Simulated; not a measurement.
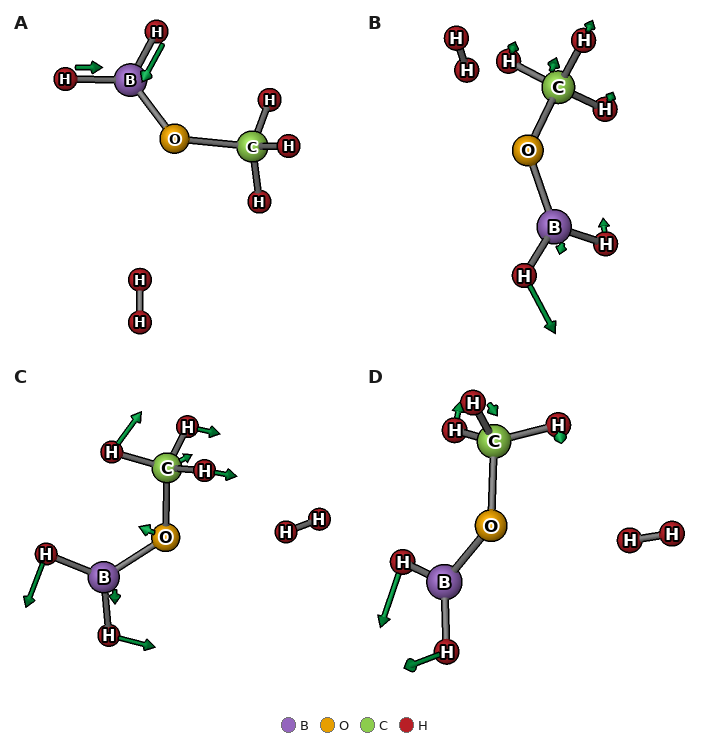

4 normal modes of one molecule or complex, as arrows. Harmonic vibrations computed with RKS PBE0-D4/def2-TZVP at a stationary point of the same level.

Question: Match the panels to the wavenumbers 404 cm⁻¹, 953 cm⁻¹, 1235 cm⁻¹, 2543 cm⁻¹.

Answer: A: 2543 cm⁻¹, in-phase stretching of 2 B–H bonds
B: 953 cm⁻¹
C: 404 cm⁻¹
D: 1235 cm⁻¹, angle bending

Time and hardware: the PBE0-D4/def2-TZVP vibrational analysis behind this (10 atoms in its input) took 41 s of wall time on 2 threads of AMD EPYC 9R45. The host was shared, so the time is rough. The program was a development build.
